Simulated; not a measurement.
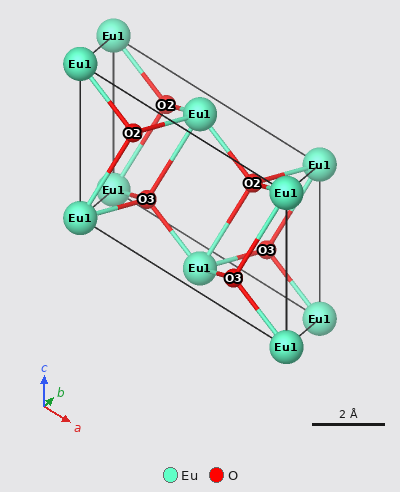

The structure (ball-and-stick view of the cell 2 times as large as that of the calculation, set on its symmetry axes, seen slightly off an axis; atoms are numbered from 1 in the order of the input). An atom can appear more than once, as a periodic image.

EuO₂: single-point calculation

System: EuO₂ (3 atoms in the cell).
Method: DFT PBE+U, scalar-relativistic, plane waves, PAW, Ueff = 6 eV on Eu f, spin-polarised.

The structure was built on a prototype by a generator; it need not be a known phase. It belongs to a series of runs on one base structure; here: the lowest start on the fine mesh. Figures and captions count atoms from 1; the log counts them from 0 in places.

Input
```yaml
crystal:
  lattice:
    - [3.9485368074, 0.0, 0.0]
    - [-1.9742684037, 3.3313866854, 0.7152939542]
    - [0.0, 1.3324292802, 4.186160061]
  atoms:
    - { symbol: Eu, position: [0.0, 0.0, 0.0], spin: 6.59 }
    - { symbol: O, position: [0.2563649415, 0.512729883, 0.2327614918] }
    - { symbol: O, position: [0.7436350585, 0.487270117, 0.7672385082] }
basis:
  ecutwfc: 420
  ecutrho_ratio: 4
kpoints:
  mp_grid: { grid: [10, 10, 6] }
hamiltonian:
  xc: pbe
  hubbard: { sites: [{ species: Eu, l: f, u_eff: 6.0 }] }
scf:
  occupations: { method: gaussian, width: 0.05 }
  lower_state_search: "off"
output:
  forces: true
  stress: true
  eigenvalues: true
  populations: true
  hubbard: { sites: [{ species: Eu, l: f }] }
magnetization:
  spin_polarized: true
checkpoint:
  read: start.run
  write: ck
  compress: false
  write_wavefunctions: false
  write_every: 100000
```

Run on 2 threads of Arm Neoverse V2, 24 GiB of memory available, shared host.

Launched with:
```bash
dft run input.yaml --threads 2 --pin off --max-ram 2662MiB --backend cpu --events-out ev --progress --plain --runs-dir out
```

What the program printed
```
Warning: checkpoint.read: spin seed differs: saved 162368a457b2…, current d399bbd89275…; the loaded state replaces the seed-built initial guess (but the starting_ns of a DFT+U solve that opens without the state's occupation matrices), so the run may converge into the producing seed's basin, or, where the symmetry group that follows from this deck's starting moments and starting_ns does not hold the saved magnetisation, lose that magnetisation at its first build. Where atoms have moved since the state was saved, this difference can also decide whether moments are moved with them. A self-consistent run of this deck without the state starts from its starting moments and, under a DFT+U term, its starting_ns
Eu: projections on atomic orbitals take those of the free atom [Kr 4d10] 4f7 5s2 5p6 5d0 6s2, of charge +0.00 (hamiltonian.pseudopotentials.projection_atoms); the dataset's partial waves leave at most 1.0e-3 of an orbital's norm unspanned inside its sphere
O: projections on atomic orbitals take those of the free atom [He] 2s2 2p4, of charge +0.00 (hamiltonian.pseudopotentials.projection_atoms); the dataset's partial waves leave at most 1.9e-8 of an orbital's norm unspanned inside its sphere
Engine: dft, aarch64-unknown-linux-gnu
Pseudopotentials: kind: paw
Pseudopotential: Eu, paw, valence charge 17, recommended cutoff 420 eV (normal), Eu.paw
Pseudopotential: O, paw, valence charge 6, recommended cutoff 420 eV (normal), O.paw
Functional definition: PBE
  parameter kappa = 0.804
  parameter beta = 0.06672455060314922
  exchange = pbe_x(kappa = kappa, mu = beta*pi^2/3)
  correlation = pbe_c(beta = beta)
scf.n_extra_bands: the run solves 26 bands and not the automatic 22, as the state that it takes up was solved on those
Crystal: 3 atoms, lattice volume = 51.302 Å³
Basis set: ecut = 420 eV, 1007 PW (Γ), exchange–correlation on 54×54×60 points (8 copies of the dense FFT grid, shifted against one another)
Bands: 26, of which v1, the nominal top of the filled ones, is band 15 counted from 1 (14 counted from 0)
Symmetry: 4 space group operations
Space group: C2/m (ITA 12), of the structure as read, at distance tolerance 3.7e-5 Å
Magnetic group: BNS 12.58 (UNI 65), of the structure as read, at distance tolerance 3.7e-5 Å
k-points: 172 of 600
Non-local potential: Eu, projectors of the file, l = 0: 3, l = 1: 2, l = 2: 2, l = 3: 3
Non-local potential: O, projectors of the file, l = 0: 2, l = 1: 2, l = 2: 1
PAW form: soft (Blöchl's): semilocal exchange-correlation on the pseudo side does not see the compensation charge
PAW one-centre angular grid: Eu, 590 points (default); XC on 64 Gauss nodes
PAW one-centre angular grid: O, 110 points (default); XC on 64 Gauss nodes
Initial density: read from a saved state, or passed on in memory by an earlier SCF of this step, an earlier step, the calling program or the single point that the run made first
Starting moments: Σ|m| = 6.59 μB on 1 of 3 sites; this step starts from the density that it was given
Initial wavefunctions: pseudopotential atomic-orbital guess
Functional: x = pbe(κ = 0.804, μ = 0.2195149727645171), c = pbe(β = 0.06672455060314922)
iter 1 solved again at ethr=4.67e-7 eV; its pass at ethr=3.10e-3 eV (dr2=1.35e-4 eV) is discarded
SCF iter   1: F=—  HF=-9901.659473 eV  |F-HF|=—  |Δ(HF+E_count)|=         —  Δρ=8.48e-4 (↑8.48e-4 ↓6.31e-6)  dr2=1.37e-4  dr2_m=8.49e-5  M=5.000 μB ∫|m|=7.374 μB  β_m=0.30  ethr=4.67e-7  ⟨swp⟩=2.6  Hψ=61363  notcnv=0
preconditioner: auto → Kerker (q_TF=auto, 2.481 Å⁻¹)  [metal: Δε(μ)=0.001 eV  Ē_g=15.019 eV  σ=0.050 eV  W_gap=0.01  n_scr=14 (ndim 8)  ℏωp=26.9 eV  f_vac=0.098  D(μ)=2.17/eV (n_scr^D=14)]
spin=Collinear: Kerker preconditioning applied to the charge; magnetization (m = ρ↑ − ρ↓) channel mixes plain (no charge-response kernel on spin).
SCF iter   2: F=—  HF=-9901.659498 eV  |F-HF|=—  |Δ(HF+E_count)|=   2.47e-5  Δρ=6.49e-4 (↑6.49e-4 ↓3.51e-5)  dr2=7.46e-5  dr2_m=5.19e-5  M=5.000 μB ∫|m|=7.374 μB  β_m=0.65  ethr=4.67e-7  ⟨swp⟩=1.0  Hψ=8944  notcnv=0
SCF iter   3: F=—  HF=-9901.659551 eV  |F-HF|=—  |Δ(HF+E_count)|=   5.31e-5  Δρ=3.49e-4 (↑3.49e-4 ↓4.99e-5)  dr2=7.45e-5  dr2_m=1.35e-5  M=5.000 μB ∫|m|=7.378 μB  β_m=0.54  ethr=2.57e-7  ⟨swp⟩=1.5  Hψ=10836  notcnv=0
SCF iter   4: F=—  HF=-9901.659545 eV  |F-HF|=—  |Δ(HF+E_count)|=   6.44e-6  Δρ=8.77e-5 (↑8.77e-5 ↓4.60e-5)  dr2=6.81e-6  dr2_m=7.59e-7  M=5.000 μB ∫|m|=7.377 μB  β_m=0.77  ethr=2.57e-7  ⟨swp⟩=2.1  Hψ=11899  notcnv=0
SCF iter   5: F=—  HF=-9901.659545 eV  |F-HF|=—  |Δ(HF+E_count)|=   7.16e-8  Δρ=2.08e-5 (↑2.08e-5 ↓1.23e-5)  dr2=4.38e-7  dr2_m=4.07e-8  M=5.000 μB ∫|m|=7.377 μB  β_m=0.88  ethr=2.35e-8  ⟨swp⟩=3.0  Hψ=14202  notcnv=0
SCF iter   6: F=—  HF=-9901.659545 eV  |F-HF|=—  |Δ(HF+E_count)|=   7.07e-7  Δρ=3.01e-5 (↑3.01e-5 ↓5.09e-6)  dr2=4.61e-7  dr2_m=9.70e-8  M=5.000 μB ∫|m|=7.377 μB  β_m=0.88  ethr=1.51e-9  ⟨swp⟩=2.8  Hψ=14099  notcnv=0
SCF iter   7: F=—  HF=-9901.659546 eV  |F-HF|=—  |Δ(HF+E_count)|=   7.32e-7  Δρ=9.82e-6 (↑9.82e-6 ↓5.88e-6)  dr2=7.73e-8  dr2_m=6.50e-9  M=5.000 μB ∫|m|=7.377 μB  β_m=0.94  ethr=3.45e-10  ⟨swp⟩=4.0  Hψ=42026  notcnv=0
SCF iter   8: F=—  HF=-9901.659546 eV  |F-HF|=—  |Δ(HF+E_count)|=   2.41e-7  Δρ=7.31e-6 (↑7.31e-6 ↓4.15e-6)  dr2=3.26e-8  dr2_m=4.24e-9  M=5.000 μB ∫|m|=7.377 μB  β_m=0.97  ethr=2.66e-10  ⟨swp⟩=5.0  Hψ=33813  notcnv=0
SCF iter   9: F=-9901.659547 eV  HF=-9901.659547 eV  |F-HF|=4.59e-8  |Δ(HF+E_count)|=   4.08e-7  Δρ=6.92e-6 (↑6.92e-6 ↓2.70e-6)  dr2=2.09e-8  dr2_m=5.13e-9  M=5.000 μB ∫|m|=7.377 μB  ethr=1.12e-10  ⟨swp⟩=5.0  Hψ=31784  notcnv=0
SCF 1 converged in 9 iterations: F = -9901.659547 eV  dr2 = 2.09e-8
  greatest PAW one-centre occupation: 0.999 electrons in one spin orbital (limit 2), on the Eu atom at site 0 (counted from 0), in its partial waves of l = 0
SCF converged after 9 iterations
Magnetization: 5.0000 μB (17.0000 up, 12.0000 down)
Absolute magnetization: 7.3770 μB (∫|ρ↑−ρ↓|, with the PAW one-centre terms)
Spin contamination: 1.0622 ħ² per cell (⟨S²⟩ above its minimum at these occupations)
Per-site moments (μB) at R_I (Å): [(5.990383061140204, 0.9995718358238042), (-0.578898547953865, 0.9995718358238042), (-0.5788985479538659, 0.9995718358238042)]
Free energy (F): -9901.659547 eV
Harris-Foulkes:  -9901.659547 eV  (|F-HF|=4.59e-8)
Internal energy: -9901.656863 eV  (E = F + TS)
E sigma→0 (E₀):  -9901.658205 eV
Entropy (-TS):   -0.002684 eV (-0.895 meV/atom)
Fermi energy:    7.036326 eV
--- Per-component energies (eV) ---
  E_band       = -87.874986
  E_kinetic    = 708.998940
  E_local      = -2630.898704  (includes V_loc(G=0)·N_el)
  E_nonlocal   = 527.648890
  E_hartree    = 992.499600
  E_xc         = -331.681168
  E_vxc        = -399.528910  (∫ρ·V_xc dr)
  E_hubbard    = 0.674717  (on-site DFT+U / exact-exchange correction)
  E_vhub       = -17.174961  (the Hubbard potential's part of the band-sum identity)
  E_paw        = -6680.585793  (= ΣΔE_a)
  E_vpaw       = -261.923134  (= ΣTr[D̂ρ^β])
  E_aug_tail   = 0.004730  (compensation charges beyond the density's cutoff)
  E_ewald      = -2488.318074
  E_smearing   = -0.002684  (= −TS)
  E_closure    = -0.000000  (closes the sum)
  Σ components = -9901.659547   (vs F -9901.659547, Δ=0.00e0)
--- Forces (eV/Å), atoms counted from 1 ---
  atom   1  Eu     0.00000000     0.00000000     0.00000000
  atom   2  O      0.00000000     0.04533794    -0.11549342
  atom   3  O     -0.00000000    -0.04533794     0.11549342
  max |Σ_I F_I| component: 5.52e-30 eV/Å
--- Stress (GPa, compression-positive) ---
      -11.503822       0.000000      -0.000000
        0.000000     -10.658626       0.840609
       -0.000000       0.841128     -12.497501
  P = ⅓ Tr σ = -11.5533 GPa (-115.533 kbar)
--- Band table (eV; the first three rows and the last of 344) ---
  k-point 0 ↑: bands = ["-33.7559", "-12.1697", "-11.9912", "-11.9869", "-8.7250", "-7.5549", "2.5546", "2.6302", "2.6327", "2.8309", "2.8399", "2.8454", "4.5938", "4.6069", "4.6996", "7.3761", "7.4542", "7.4588", "8.2645", "12.0098", "12.5803", "12.6615", "15.5558", "16.8613", "16.9884", "18.9097"]
  k-point 1 ↑: bands = ["-33.7545", "-12.2474", "-11.9951", "-11.9901", "-8.6265", "-7.5789", "2.5546", "2.6162", "2.6184", "2.8405", "2.8489", "2.8542", "4.6870", "4.6897", "4.9430", "7.1310", "7.3135", "7.3479", "8.2341", "12.6326", "12.7334", "12.7496", "15.0095", "16.7403", "16.8705", "18.4505"]
  k-point 2 ↑: bands = ["-33.7517", "-12.3910", "-12.0029", "-11.9965", "-8.4581", "-7.6052", "2.5544", "2.5914", "2.5930", "2.8623", "2.8681", "2.8723", "4.8518", "4.8761", "5.4966", "6.5771", "7.1392", "7.1400", "8.2520", "12.8235", "12.8381", "13.9518", "14.3398", "16.5502", "16.6731", "17.4431"]
  k-point 171 ↓: bands = ["-31.0064", "-11.3446", "-10.6538", "-10.0675", "-8.4750", "-7.8393", "4.4550", "4.8753", "5.0266", "5.7150", "5.9943", "6.2449", "12.4737", "13.0577", "13.2197", "13.3069", "13.3583", "13.4111", "13.4319", "13.6196", "13.9801", "14.4159", "15.8163", "16.2695", "17.7914", "19.9174"]
Occupation matrices written to [file]
--- Löwdin populations: 3 sites ---
  site symbol       q [e]    m [muB]
     0     Eu     16.0005     6.2227
     1      O      6.4548    -0.6323
     2      O      6.4548    -0.6323
  spilling = 0.003104 (of n_electrons = 29.000000)
--- Occupation matrices: 1 shell (run DFT+U table (all-electron-ortho-atomic); ε = 1.99e-2) ---
  Eu0 f_4F: site group C2h (2/m)
  Eu0 f_4F up     Tr n = 6.1235  λ = 0.162 0.992 0.992 0.994 0.995 0.995 0.995  [y(3x2-y2) 0.47 Bu(1.00) | 6× xz2 0.17 Au(0.50)]
  Eu0 f_4F dn     Tr n = 0.0513  λ = 0.003 0.003 0.004 0.006 0.007 0.007 0.021  [7× z3 0.14 Bu(0.57)]
  Tr n, λ and their labels are of the run-group-symmetrised matrices; stabiliser: 4 of 8 elements of G0×{1,Θ} (closed), max defect 3.6e-15 at τ = 4.2e-3
```

File populations.tsv
```
# site	symbol	l	j	q_up	q_dn
# orbitals = lowdin
# n_electrons = 29.000000
# spilling = 0.003104
# projection_atom_Eu: [Kr 4d10] 4f7 5s2 5p6 5d0 6s2
# projection_atom_O: [He] 2s2 2p4
0	Eu	0_5S	-	0.966077	0.968864
0	Eu	0_6S	-	0.175976	0.151331
0	Eu	1_5P	-	2.979874	2.987615
0	Eu	2_5D	-	0.849146	0.713337
0	Eu	3_4F	-	6.140549	0.067725
1	O	0_2S	-	0.868846	0.877209
1	O	1_2P	-	2.042378	2.666318
2	O	0_2S	-	0.868846	0.877209
2	O	1_2P	-	2.042378	2.666318
```

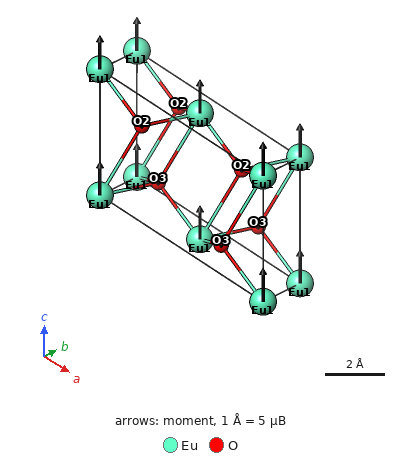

Magnetic moments of the sites as black arrows (ball-and-stick view of the cell 2 times as large as that of the calculation, set on its symmetry axes, seen slightly off an axis; atoms are numbered from 1 in the order of the input); small moments hardly show. The run is collinear, so the axis drawn is arbitrary. Site moments: Eu1 (5.99 μB); O2, O3 (−0.58 μB). They are counted near the atoms and needn't add up to the moment of the cell.

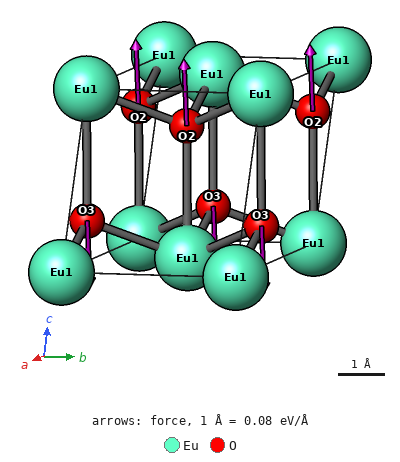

Forces on the atoms as pink arrows (ball-and-stick view of the cell 2 times as large as that of the calculation, set on its symmetry axes, seen slightly off an axis; atoms are numbered from 1 in the order of the input). The largest act on O2, O3 (0.12 eV/Å). The geometry is not a stationary point of this energy.

Key numbers

- outcome: converged
- space group (tolerance 0.01 Å): C2/m (12)
- electrons treated: 29
- free energy: −9901.6595 eV
- Fermi energy: 7.036 eV
- gap on the k-point mesh: none (metallic)
- net moment of the cell: 5.00 μB
- integrated absolute moment: 7.38 μB
- pressure: −11.55 GPa
- largest force (length of the vector): 0.124 eV/Å
- wall time: 19 s (CPU time 37 s)
- peak memory: 0.72 GiB

Notes

DFT+U on an f shell has many self-consistent states, and spin–orbit coupling is left out here. The cell is under a tension of 11.6 GPa at this level, so it is not at its equilibrium volume.
